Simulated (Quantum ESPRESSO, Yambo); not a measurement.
# Quasiparticle gap of TeWS (2H monolayer (Janus)) in Yambo, part 3 of 3

How does a plane-wave GW calculation on TeWS (2H monolayer (Janus)) run from the first input to the gap?

Quantum ESPRESSO 7.5 and Yambo 5.3.0; PBE and many-body steps on it, plane waves. Known limits of the many-body steps: not at the basis limit; no spin-orbit coupling.

So far. Step 3 (Bands along the symmetry lines): The gap is 1.224 eV, as in the run before at this level. Step 4 (Empty states on the mesh, 6×6×1 mesh, 73 bands): On this mesh the gap is 1.224 eV.

### 6. Screening and self-energy, 6×6×1 mesh, 73 bands, screening to 74.8 eV

G0W0 replaces the xc potential by the self-energy, built once from these orbitals. Only a window of levels is corrected, while the sums run over the empty bands that the input names.

This step: G0W0 on PBE, plane waves, norm-conserving pseudopotentials.

Input file gw1.in:

```
HF_and_locXC
gw0
dyson
ppa
em1d
rim_cut
rim_w
RandQpts= 3000000
RandGvec= 100 RL
CUTGeo= "slab z"
RandGvecW= 9 RL
EXXRLvcs= 88 Ry
VXCRLvcs= 352 Ry
Chimod= "HARTREE"
% BndsRnXp
 1 | 73 |
%
NGsBlkXp= 5.5 Ry
% LongDrXp
 1 | 1 | 0 |
%
% GbndRnge
 1 | 73 |
%
DysSolver= "n"
ExtendOut
PPAPntXp= 27.21138 eV
% QPkrange
 1 | 1 | 21 | 24 |
 7 | 7 | 21 | 24 |
%
```

Command:

```bash
> OMP_NUM_THREADS=1 mpirun -n 4 yambo -F gw1.in -J gw1 -C gw1 > gw1.log
```

The program printed:

```text
 Yambo, version 5.3.0

 [02] CORE Variables Setup
 =========================

  [... cell, symmetries and grids as in the set-up ...]

  [02.05] Energies & Occupations
  ==============================

  [X] === General ===
  [X] Electronic Temperature                        :  0.000000  0.000000 [eV K]
  [X] Bosonic    Temperature                        :  0.000000  0.000000 [eV K]
  [X] Finite Temperature mode                       : no
  [X] El. density                                   :  0.27989E+24 [cm-3]
  [X] Fermi Level                                   :  2.392806 [eV]

  [X] === Gaps and Widths ===
  [X] Conduction Band Min                           :  1.224140 [eV]
  [X] Valence Band Max                              :  0.000000 [eV]
  [X] Filled Bands                                  :  22
  [X] Empty Bands                                   :   23   73
  [X] Direct Gap                                    :  1.540961 [eV]
  [X] Direct Gap localized at k                     :   7
  [X] Indirect Gap                                  :  1.224140 [eV]
  [X] Indirect Gap between kpts                     :   1   7
  [X] Last valence band width                       :  1.030875 [eV]
  [X] 1st conduction band width                     :  1.380971 [eV]

 [03] Transferred momenta grid and indexing
 ==========================================

 IBZ Q-points                                      :   7
 BZ  Q-points                                      :   36

 K/Q-points units:
 rlu = crystal or reduced units; cc = cartesian coordinates; iku = interal k-units

 Q [1]          [rlu]:  0.000000  0.000000  0.000000
 Q [2]          [rlu]:  0.91382E-17  0.16667       0.0000
 Q [3]          [rlu]:  0.18276E-16  0.33333       0.0000
 Q [4]          [rlu]: -0.27415E-16 -0.50000       0.0000
 Q [5]          [rlu]:  0.166667  0.166667  0.000000
 Q [6]          [rlu]:  0.166667  0.333333  0.000000
 Q [7]          [rlu]:  0.333333  0.333333  0.000000

 [04] Coloumb potential Random Integration (RIM)
 ===============================================

 Performing RIM of v_slab

  [04.01] RIM initialization
  ==========================

  * Diagonal components only detected *

  8 x (sBL volume)        :  0.051960 [a.u.]
  sBZ random points       :  3000000
  Points outside the sBZ  :  24001124
  RL volume               :  0.233818 [a.u.]
  Integrated volume       :  0.233807 [a.u.]

  [04.02] RIM integrals
  =====================

  Gamma point sphere radius             :  0.044606 [a.u.]
  Points outside the sphere             :  2398760
  [Int_sBZ(q=0) 1/q^2]*(Vol_sBZ)^(-1/3) =:  7.595424
                                 should be <:  7.795600

  Summary of Coulomb integrals for non-metallic bands |Q|[au] RIM/Bare

  Q [1] 0.100000E-4 0.974322 * Q [2] 0.189973 1.052778
  Q [5] 0.329043 1.037860 * Q [3] 0.379946 1.031177
  Q [6] 0.502622 1.019409 * Q [4] 0.569919 1.015517
  Q [7] 0.658086 1.011485
  Non-periodic chartesian directions : none
  Optical renormalization            :  30.23562 [au]
  Polarizability dimension           : length

 [05] Coloumb potential CutOffslab
 =================================

 Cut directionsZ
 Slab Cutoff:Z
 Symmetry test passed : yes

 [06] Dipoles
 ============

  [06.01] Setup: observables and procedures
  =========================================

  [WARNING] [x,Vnl] slows the Dipoles computation. To neglect it rename the ns.kb_pp file

 [07] Dynamic Dielectric Matrix (PPA)
 ====================================

 [WR./gw1//ndb.pp]---------------------------------------------------------------
  Brillouin Zone Q/K grids (IBZ/BZ)                :    7   36    7   36
  RL vectors                                       :  17995 [WF]
  Coulomb cutoff potential                         : slab z
  Electronic Temperature                           :  0.000000 [K]
  Bosonic    Temperature                           :  0.000000 [K]
  PPA    diel. fun.  energies                      : Perdew, Burke & Ernzerhof(X)+Perdew, Burke & Ernzerhof(C)
  wavefunctions                                    : Perdew, Burke & Ernzerhof(X)+Perdew, Burke & Ernzerhof(C)
  Global Gauge                                     : length
  X matrix size                                    :  293
  X band range                                     :    1   73
  X e/h energy range                               : -1.000000 -1.000000 [eV]
  X Time ordering                                  : R
  X Hxc Kernel                                     : HARTREE
  X Drude frequency                                :  0.000000  0.000000
  X poles                                          :  100.0000 [o/o]
  RL vectors in the sum                            :  17995
  [r,Vnl] included                                 : yes
  Field direction                                  :  0.707107E-5  0.707107E-5   0.00000
  BZ energy Double Grid                            : no
  BZ energy DbGd points                            : 0
  BZ Q point size factor                           : -1.000000
  X Optical Averaged directions                    : none

 [08] Local Exchange-Correlation + Non-Local Fock
 ================================================

 [VXC] Plane waves :  118015
 [EXS] Plane waves :  14875

 QP @ state[ 1 ] K range:  1  1
 QP @ state[ 1 ] b range:  21  24
 QP @ state[ 2 ] K range:   7   7
 QP @ state[ 2 ] b range:  21  24

 [xc] Functional : Perdew, Burke & Ernzerhof(X)+Perdew, Burke & Ernzerhof(C)
 [xc] LIBXC used to calculate xc functional
  PP Number of Atomic Species                      :  3
  NLCC RL compoments                               :  118015
  PP Number of Atomic Species                      :  3
  NLCC RL compoments                               :  118015

 [xc] E_xc :  -30.37046 [Ha]
      E_xc :  -60.74092 [Ry]

  Local XC kind (lXC) : Perdew, Burke & Ernzerhof(X)+Perdew, Burke & Ernzerhof(C)
  Non-Local XC kind (nlXC) : Hartree-Fock

  Corrections @ K [1] :  [eV]
 <21|nlXC|21> = -16.61051 -0.11177E-17 <21|lXC|21> = -15.73718 -0.94408E-16
 <22|nlXC|22> = -14.84533  0.57952E-17 <22|lXC|22> = -14.09878 -0.18882E-15
 <23|nlXC|23> = -10.61058 -0.17218E-17 <23|lXC|23> = -15.01243  0.94408E-16
 <24|nlXC|24> = -10.61055  0.34800E-17 <24|lXC|24> = -15.01239 -0.18882E-15

  Corrections @ K [7] :  [eV]
 <21|nlXC|21> = -16.65105  0.80867E-18 <21|lXC|21> = -14.10846  0.94408E-16
 <22|nlXC|22> = -14.94344  0.22014E-17 <22|lXC|22> = -14.67790  0.000000
 <23|nlXC|23> = -11.70772 -0.91882E-18 <23|lXC|23> = -15.95649  0.000000
 <24|nlXC|24> = -9.998997  0.25191E-17 <24|lXC|24> = -14.49113 -0.94408E-16

  [08.01] Hartree-Fock occupations report
  =======================================

  [Hartree-Fock] === General ===
  [Hartree-Fock] Electronic Temperature             :  0.000000  0.000000 [eV K]
  [Hartree-Fock] Bosonic    Temperature             :  0.000000  0.000000 [eV K]
  [Hartree-Fock] Finite Temperature mode            : no
  [Hartree-Fock] El. density                        :  0.27989E+24 [cm-3]
  [Hartree-Fock] Fermi Level                        :  2.392806 [eV]

  [Hartree-Fock] === Gaps and Widths ===
  [Hartree-Fock] Conduction Band Min                :  1.299902 [eV]
  [Hartree-Fock] Valence Band Max                   : -0.303343 [eV]
  [Hartree-Fock] Filled Bands                       :  22
  [Hartree-Fock] Empty Bands                        :   23   73
  [Hartree-Fock] Direct Gap                         :  1.850323 [eV]
  [Hartree-Fock] Direct Gap localized at k          :   5
  [Hartree-Fock] Indirect Gap                       :  1.603245 [eV]
  [Hartree-Fock] Indirect Gap between kpts          :   2   5
  [Hartree-Fock] Last valence band width            :  0.727532 [eV]
  [Hartree-Fock] 1st conduction band width          :  5.707055 [eV]

 [09] Dyson equation: Newton solver
 ==================================

  [09.01] RIM-W interpolation
  ===========================

  [WARNING] RIM-W works only for 2D semiconductors with slab cutoff
  Found compatible q grid: 2D
  q_min[ 1 ]:  0.16667      0.11904E-11   0.0000     [rlu]
   0.166667  0.083333  0.000000 [iku]
  q_min[ 2 ]:  0.91382E-17  0.16667       0.0000     [rlu]
   0.91382E-17  0.16667       0.0000     [iku]
  G-vectors :   9
  G-vectors loaded:   63
  Number of interpolated frequencies:  2

  Evaluating coefficients q = 0
  Evaluating coefficients q = 0

  [09.02] RIM-W integrals
  =======================

  8 x (sBL volume)        :  0.051960 [a.u.]
  sBZ random points       :  3000000
  Points outside the sBZ  :  24001124
  RL volume               :  0.233818 [a.u.]
  Integrated volume       :  0.233807 [a.u.]

  [09.03] RIM integrals
  =====================

  Comparison between head Wc = W - v averages: < Wc > [au] RIM-W/RIM

   < -Wc [Q = 1] > 0.429228E-1 0.702474E-4 * < -Wc [Q = 2] > 0.005636 0.005440
   < -Wc [Q = 3] > 0.999575E-3 0.980301E-3 * < -Wc [Q = 4] > 0.338291E-3 0.334763E-3
   < -Wc [Q = 5] > 0.001453 0.001418 * < -Wc [Q = 6] > 0.477643E-3 0.472272E-3
   < -Wc [Q = 7] > 0.227788E-3 0.226290E-3

  Comparison between head Wc = W - v averages: < Wc > [au] RIM-W/RIM

   < -Wc [G = 1,G`=0] > 0.429228E-1 0.702474E-4 * < -Wc [G = 2,G`=0] >-0.002592 0.000000
   < -Wc [G = 3,G`=0] >-0.002592 0.000000 * < -Wc [G = 4,G`=0] >-0.153344E-4  0.00000
   < -Wc [G = 5,G`=0] >-0.153303E-4  0.00000 * < -Wc [G = 6,G`=0] > 0.174142E-3  0.00000
   < -Wc [G = 7,G`=0] > 0.174142E-3  0.00000 * < -Wc [G = 8,G`=0] >-0.217852E-4  0.00000
   < -Wc [G = 9,G`=0] >-0.217863E-4  0.00000

 [10] G0W0 (W PPA)
 =================

 [  GW  ] Bands range     :    1   73
 [GW/PPA] G damping       :  0.100000 [eV]

 QP @ state[ 1 ] K range:  1  1
 QP @ state[ 1 ] b range:  21  24
 QP @ state[ 2 ] K range:   7   7
 QP @ state[ 2 ] b range:  21  24

  Sc/G bands                                       :    1   73
  Sc/G damping                                     :  0.100000 ev
  Sc bands terminator                              : no
  Sx RL components                                 :  14875

  QP @ state[ 1 ] K range                          :  1  1
  QP @ state[ 1 ] b range                          :  21  24
  QP @ state[ 2 ] K range                          :   7   7
  QP @ state[ 2 ] b range                          :  21  24
  GF energies kind                                 : Perdew, Burke & Ernzerhof(X)+Perdew, Burke & Ernzerhof(C)
  GF WF`s kind                                     : Perdew, Burke & Ernzerhof(X)+Perdew, Burke & Ernzerhof(C)
  Xs energies kind                                 : Perdew, Burke & Ernzerhof(X)+Perdew, Burke & Ernzerhof(C)
  Xs WF`s kind                                     : Perdew, Burke & Ernzerhof(X)+Perdew, Burke & Ernzerhof(C)

 [14] Game Over & Game summary
```

Numbers from this step:

```yaml
g0w0_gap_on_the_points_computed: 2.238 eV
starting_gap_on_the_mesh: 1.224 eV
k_of_the_valence_top: 0, 0, 0
k_of_the_conduction_bottom: 0.3333, 0.3333, 0
least_direct_g0w0_gap_on_the_computed_points: 2.409 eV
z_at_the_valence_top: 0.7412
z_at_the_conduction_bottom: 0.7363
```

The gap on the mesh goes from 1.22 eV to 2.24 eV, a correction of +1.01 eV.

Limits: finite bands, cutoff and mesh; no spin-orbit coupling. v1 is the top filled band, c1 the lowest empty one. The levels before and after the correction (eV, zero at the valence-band top of each column):

|  | conduction bottom | valence top |
| --- | --- | --- |
| Kohn-Sham | 1.22 | 0.00 |
| G0W0 | 2.24 | 0.00 |

```csv
,level,energy (eV)
Kohn-Sham,Γ v2,-0.967
Kohn-Sham,Γ v1,0.000
Kohn-Sham,Γ c1-c2,2.605
Kohn-Sham,(0.333 0.333 0) v2,-2.222
Kohn-Sham,(0.333 0.333 0) v1,-0.317
Kohn-Sham,(0.333 0.333 0) c1,1.224
Kohn-Sham,(0.333 0.333 0) c2,2.386
G0W0,Γ v2,-0.769
G0W0,Γ v1,0.000
G0W0,Γ c1-c2,3.473
G0W0,(0.333 0.333 0) v2,-2.534
G0W0,(0.333 0.333 0) v1,-0.171
G0W0,(0.333 0.333 0) c1,2.238
G0W0,(0.333 0.333 0) c2,3.265
```

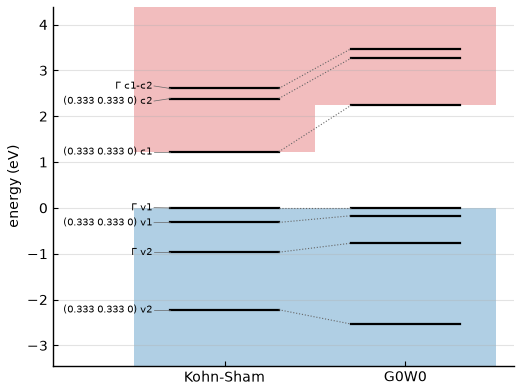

Levels before and after the correction. Shaded: valence and conduction bands.

### 7. Where the time went

Times are wall times on the hardware named with each run, good to a factor of about two.

```csv
step,time,memory (GiB)
ground state,41 s,0.7
bands along the symmetry lines,13 s,0.52
empty states on the mesh,19 s,0.75
```

### 8. Outcome

* PBE gap: 1.22 eV, indirect
* G0W0 gap on the mesh: 2.24 eV
* GW settings: 6×6×1 mesh, 73 bands, screening to 74.8 eV, Godby-Needs plasmon pole
* known limits: not at the basis limit; no spin-orbit coupling

G0W0 moves the gap on the mesh from 1.22 eV to 2.24 eV (+1.01 eV), with Z of 0.74 and 0.74 at the edges. Only 2 of the mesh's irreducible points were corrected, so a valley elsewhere could overtake. The dearest step here is «screening and self-energy». Bands and cutoff are finite, so the gap is not at the basis limit. The miss can reach some tenths of an eV and take either sign; the mesh is an error of its own. In the G0W0 run levels were corrected at 2 k points alone, so a gap called «on the mesh» is the least over those, and an edge elsewhere would be missed. The many-body steps are scalar-relativistic: spin-orbit coupling is not in them.

[Paths, hosts, dates, memory and timing lines, banners, echoed tables and standing remarks are left out of the program output.]

[Logs are printed without paths, hosts, clocks, repeated set-up lines and the standing remarks that a program may print on its own settings, such as how far it seeks lower states.]

[Runs of the session that timed out or met a known fault of the program may be left out.]

[Hosts, paths, dates, database ids (printed as entryN), source tags and the programs' standing remarks are cut or masked in the printed files.]
